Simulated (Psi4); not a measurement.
**C$_{2}$H$_{3}$Cl$_{2}$Si: single-point calculation**

- system: C$_{2}$H$_{3}$Cl$_{2}$Si, multiplicity 2
- method: wB97X-D/cc-pVDZ, UKS (Psi4 1.11)

The geometry comes from this level: PBE0-D4/def2-TZVP.

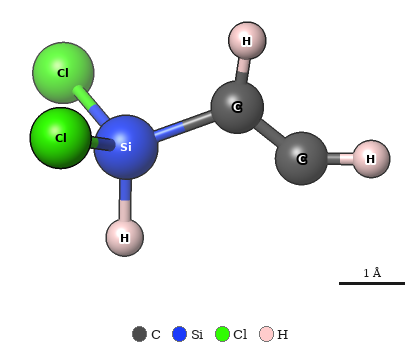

Fig. 1: The structure as given in the input (ball-and-stick view, seen at a tilt). Bond lengths as drawn: Cl–Si 2.05 Å, C–C 1.30 Å, C–H 1.08 to 1.10 Å, C–Si 1.85 Å and H–Si 1.47 Å.

The input (c2h3cl2si.inp):
```
memory 1.6 GB

molecule {
  0 2
  C     -0.467200     1.549800     0.659300
  C     -0.193600     0.279100     0.737900
  Si     0.301600    -0.635800    -0.791100
  Cl    -1.013100    -2.166600    -1.130900
  Cl     2.164100    -1.443500    -0.534600
  H     -0.772500     2.376400     1.285600
  H     -0.249600    -0.262100     1.689000
  H      0.322500     0.245600    -1.971100
  units angstrom
  symmetry c1
}

set {
  basis cc-pVDZ
  reference uks
  scf_type df
  orbital_optimizer_package ooo
}

e, wfn = energy("wb97x-d", return_wfn=True)
```

Run on 1 thread of Intel Xeon @ 2.90GHz (Ice Lake), 64 GiB of memory available, shared host.

Run as:
```bash
psi4 c2h3cl2si.inp c2h3cl2si.out -n 1
```

The program's output:
```
Psi4 1.11 release

   => Loading Basis Set <=

    Name: CC-PVDZ
    Role: ORBITAL
    Keyword: BASIS

   => WB97X-D: Empirical Dispersion <=

    Chai and Head-Gordon Dispersion Correction

        s6 =       1.000000

         ---------------------------------------------------------
                                   SCF
                              UKS Reference
                        1 Threads,   1525 MiB Core
         ---------------------------------------------------------

  ==> Geometry <==

    Molecular point group: c1
    Full point group: C1

    Geometry (in Angstrom), charge = 0, multiplicity = 2:

       Center              X                  Y                   Z               Mass
    ------------   -----------------  -----------------  -----------------  -----------------
         C           -0.787777260617     2.507903348476     1.160311419246    12.000000000000
         C           -0.514177260617     1.237203348476     1.238911419246    12.000000000000
         SI          -0.018977260617     0.322303348476    -0.290088580754    27.976926534650
         CL          -1.333677260617    -1.208496651524    -0.629888580754    34.968852682000
         CL           1.843522739383    -0.485396651524    -0.033588580754    34.968852682000
         H           -1.093077260617     3.334503348476     1.786611419246     1.007825032230
         H           -0.570177260617     0.696003348476     2.190011419246     1.007825032230
         H            0.001922739383     1.203703348476    -1.470088580754     1.007825032230

  Running in c1 symmetry.

  Rotational constants: A =      0.08150  B =      0.07278  C =      0.04127 [cm^-1]
  Rotational constants: A =   2443.17511  B =   2181.81738  C =   1237.17742 [MHz]
  Nuclear repulsion =  320.208070289993145

  Charge       = 0
  Multiplicity = 2
  Electrons    = 63
  Nalpha       = 32
  Nbeta        = 31

  ==> Algorithm <==

  SCF Algorithm Type is DF.
  DIIS enabled.
  MOM disabled.
  Fractional occupation disabled.
  Guess Type is SAD.
  Energy threshold   = 1.00e-06
  Density threshold  = 1.00e-06
  Integral threshold = 1.00e-12

  ==> Primary Basis <==

  Basis Set: CC-PVDZ
    Blend: CC-PVDZ
    Number of shells: 45
    Number of basis functions: 97
    Number of Cartesian functions: 102
    Spherical Harmonics?: true
    Max angular momentum: 2

  ==> DFT Potential <==

   => LibXC <=

    Version 7.1.2

   => Composite Functional: WB97X-D <=

    wB97X-D Hyb-GGA Exchange-Correlation Functional

    Deriv               =              1
    GGA                 =           TRUE
    Meta                =          FALSE

    Exchange Hybrid     =           TRUE
    MP2 Hybrid          =          FALSE

   => Exchange-Correlation Functionals <=

    1.0000   wB97X-D range-separated functional

   => Exact (HF) Exchange <=

    0.7780            HF,LR [omega = 0.2000]
    0.2220               HF

   => LibXC Density Thresholds  <==

    XC_HYB_GGA_XC_WB97X_D:  1.00E-14

   => Molecular Quadrature <=

    Radial Scheme          =       TREUTLER
    Pruning Scheme         =           NONE
    Nuclear Scheme         =       TREUTLER

    Blocking Scheme        =         OCTREE
    BS radius alpha        =              1
    Pruning alpha          =              1
    Radial Points          =             75
    Spherical Points       =            302
    Total Points           =         170498
    Total Blocks           =           1343
    Max Points             =            256
    Max Functions          =             97
    Weights Tolerance      =       1.00E-15

   => Loading Basis Set <=

    Name: (CC-PVDZ AUX)
    Role: JKFIT
    Keyword: DF_BASIS_SCF

  ==> Integral Setup <==

  DFHelper Memory: AOs need 0.117 GiB; user supplied 0.717 GiB.
  SCF_SUBTYPE=INCORE selected. In-core MEM_DF algorithm will be used.
  Using in-core AOs.

  ==> MemDFJK: Density-Fitted J/K Matrices <==

    J tasked:                   Yes
    K tasked:                   Yes
    wK tasked:                  Yes
    Omega:                2.000E-01
    Memory [MiB]:               734
    Algorithm:                 Core
    Schwarz Cutoff:           1E-12
    Mask sparsity (%):       0.8290
    Fitting Condition:        1E-10

   => Auxiliary Basis Set <=

  Basis Set: (CC-PVDZ AUX)
    Blend: CC-PVDZ-JKFIT
    Number of shells: 183
    Number of basis functions: 545
    Number of Cartesian functions: 627
    Spherical Harmonics?: true
    Max angular momentum: 3

  Cached 100.0% of DFT collocation blocks in 0.400 [GiB].

  Minimum eigenvalue in the overlap matrix is 3.1700159046E-03.
  Reciprocal condition number of the overlap matrix is 6.9476995024E-04.
    Using symmetric orthogonalization.

  ==> Pre-Iterations <==

  SCF Guess: Superposition of Atomic Densities via on-the-fly atomic UHF (no occupation information).

   -------------------------
    Irrep   Nso     Nmo
   -------------------------
     A         97      97
   -------------------------
    Total      97      97
   -------------------------

  ==> Iterations <==

                           Total Energy        Delta E     RMS |[F,P]|

   @DF-UKS iter SAD: -1287.37998186968025   -1.28738e+03   0.00000e+00
   @DF-UKS iter   1: -1287.76901288233353   -1.28777e+03   4.36277e-03 ADIIS+DIIS
   @DF-UKS iter   2: -1287.83077538505131   -6.17625e-02   3.00018e-03 EDIIS+DIIS
   @DF-UKS iter   3: -1287.87708942075869   -4.63140e-02   3.66997e-04 ADIIS+DIIS
   @DF-UKS iter   4: -1287.87806624074437   -9.76820e-04   2.29796e-04 ADIIS+DIIS
   @DF-UKS iter   5: -1287.87849391034524   -4.27670e-04   7.94346e-05 DIIS
   @DF-UKS iter   6: -1287.87861393471394   -1.20024e-04   4.06428e-05 DIIS
   @DF-UKS iter   7: -1287.87866393412037   -4.99994e-05   2.19562e-05 DIIS
   @DF-UKS iter   8: -1287.87868661581547   -2.26817e-05   1.20840e-05 DIIS
   @DF-UKS iter   9: -1287.87869373170838   -7.11589e-06   6.06775e-06 DIIS
   @DF-UKS iter  10: -1287.87869535381606   -1.62211e-06   2.27257e-06 DIIS
   @DF-UKS iter  11: -1287.87869550650976   -1.52694e-07   1.09674e-06 DIIS
   @DF-UKS iter  12: -1287.87869552374377   -1.72340e-08   3.88514e-07 Converged
  Energy and wave function converged.

  ==> Post-Iterations <==

   Electrons on quadrature grid:
      Nalpha   =   31.9999869718 ; deviation = -1.303e-05
      Nbeta    =   30.9999838062 ; deviation = -1.619e-05
      Ntotal   =   62.9999707780 ; deviation = -2.922e-05

   @Spin Contamination Metric:   1.264243529E-02
   @S^2 Expected:                7.500000000E-01
   @S^2 Observed:                7.626424353E-01
   @S   Expected:                5.000000000E-01
   @S   Observed:                5.000000000E-01

    Orbital Energies [Eh]
    ---------------------

    Alpha Occupied:

       1A   -101.713800     2A   -101.713799     3A    -66.370158
       4A    -10.352560     5A    -10.321495     6A     -9.588146
       7A     -9.588102     8A     -7.332963     9A     -7.332961
      10A     -7.326617    11A     -7.326616    12A     -7.326522
      13A     -7.326521    14A     -5.476381    15A     -3.822744
      16A     -3.821070    17A     -3.818381    18A     -0.951960
      19A     -0.922616    20A     -0.895508    21A     -0.696836
      22A     -0.623673    23A     -0.581546    24A     -0.500658
      25A     -0.499254    26A     -0.489904    27A     -0.428263
      28A     -0.423997    29A     -0.408492    30A     -0.404275
      31A     -0.389660    32A     -0.327238

    Alpha Virtual:

      33A      0.033484    34A      0.091421    35A      0.127043
      36A      0.137353    37A      0.142623    38A      0.163728
      39A      0.207005    40A      0.325387    41A      0.328610
      42A      0.345869    43A      0.358345    44A      0.394110
      45A      0.410531    46A      0.417252    47A      0.453573
      48A      0.461822    49A      0.507502    50A      0.549440
      51A      0.562403    52A      0.596486    53A      0.609214
      54A      0.631465    55A      0.677544    56A      0.688767
      57A      0.709044    58A      0.712839    59A      0.756306
      60A      0.774334    61A      0.787124    62A      0.796350
      63A      0.811865    64A      0.826080    65A      0.840770
      66A      0.861729    67A      0.862016    68A      0.901066
      69A      0.903244    70A      0.925608    71A      0.940811
      72A      0.988355    73A      1.015181    74A      1.024534
      75A      1.054565    76A      1.085966    77A      1.142266
      78A      1.187024    79A      1.287359    80A      1.330675
      81A      1.356832    82A      1.413128    83A      1.529330
      84A      1.545044    85A      1.585369    86A      1.646675
      87A      1.656335    88A      1.720213    89A      1.824475
      90A      1.958486    91A      2.013548    92A      2.053675
      93A      2.125119    94A      2.145563    95A      2.332858
      96A      2.510999    97A      2.912553

    Beta Occupied:

       1A   -101.713770     2A   -101.713769     3A    -66.369811
       4A    -10.339489     5A    -10.322767     6A     -9.588112
       7A     -9.588068     8A     -7.332849     9A     -7.332847
      10A     -7.326604    11A     -7.326603    12A     -7.326504
      13A     -7.326502    14A     -5.475953    15A     -3.822477
      16A     -3.820635    17A     -3.817848    18A     -0.951313
      19A     -0.922397    20A     -0.876356    21A     -0.676021
      22A     -0.614201    23A     -0.566180    24A     -0.498792
      25A     -0.491502    26A     -0.486127    27A     -0.424645
      28A     -0.423335    29A     -0.407592    30A     -0.400629
      31A     -0.380631

    Beta Virtual:

      32A     -0.022770    33A      0.048916    34A      0.095973
      35A      0.126713    36A      0.138020    37A      0.145183
      38A      0.168637    39A      0.209868    40A      0.326383
      41A      0.330124    42A      0.347288    43A      0.363564
      44A      0.397424    45A      0.410320    46A      0.426637
      47A      0.461972    48A      0.462833    49A      0.515764
      50A      0.560532    51A      0.569138    52A      0.616712
      53A      0.617837    54A      0.637212    55A      0.677636
      56A      0.692015    57A      0.708438    58A      0.714570
      59A      0.758390    60A      0.775632    61A      0.786798
      62A      0.809978    63A      0.811893    64A      0.826044
      65A      0.845711    66A      0.862309    67A      0.873211
      68A      0.902059    69A      0.907873    70A      0.928529
      71A      0.944336    72A      0.999618    73A      1.018763
      74A      1.029872    75A      1.061888    76A      1.090206
      77A      1.149415    78A      1.230354    79A      1.318116
      80A      1.332346    81A      1.359923    82A      1.415056
      83A      1.538783    84A      1.560425    85A      1.585646
      86A      1.653759    87A      1.667315    88A      1.726267
      89A      1.837010    90A      1.967384    91A      2.015253
      92A      2.063350    93A      2.137343    94A      2.172967
      95A      2.346370    96A      2.520791    97A      2.930698

    Final Occupation by Irrep:
              A
    DOCC [    31 ]
    SOCC [     1 ]
    NA   [    32 ]
    NB   [    31 ]

  @DF-UKS Final Energy: -1287.88142558413688

   => Energetics <=

    Nuclear Repulsion Energy =            320.2080702899931453
    One-Electron Energy =               -2413.9502919903952716
    Two-Electron Energy =                 870.5957751021309150
    DFT Exchange-Correlation Energy =     -64.7322489254698752
    Empirical Dispersion Energy =          -0.0027300603957289
    VV10 Nonlocal Energy =                  0.0000000000000000
    Total Energy =                      -1287.8814255841368777

  UHF NO Occupations:
  HONO-2 :   30  A 1.9990464
  HONO-1 :   31  A 1.9951357
  HONO-0 :   32  A 1.0000000
  LUNO+0 :   33  A 0.0048643
  LUNO+1 :   34  A 0.0009536
  LUNO+2 :   35  A 0.0002780
  LUNO+3 :   36  A 0.0001647

Computation Completed

Properties will be evaluated at   0.000000,   0.000000,   0.000000 [a0]

Properties computed using the SCF density matrix

 Multipole Moments:

 ------------------------------------------------------------------------------------
     Multipole            Electronic (a.u.)      Nuclear  (a.u.)        Total (a.u.)
 ------------------------------------------------------------------------------------

 L = 1.  Multiply by 2.5417464519 to convert [e a0] to [Debye]
 Dipole X            :          1.7650679           -2.0245910           -0.2595231
 Dipole Y            :         -5.7288082            6.4645848            0.7357766
 Dipole Z            :         -2.4599784            2.9508440            0.4908656
 Magnitude           :                                                    0.9217747

 ------------------------------------------------------------------------------------

	total time  =         16 seconds =       0.27 minutes

    Psi4 run time: 0:00:15.53
```

Results in brief:

| quantity | value |
| --- | --- |
| outcome | converged |
| total energy | −1287.881426 hartree |
| dispersion energy | −0.002730 hartree |
| basis functions | 97 |
| ⟨S²⟩ | 0.763 |
| dipole moment | 2.34 D |
| wall time | 17 s |
| peak memory | 0.77 GiB |
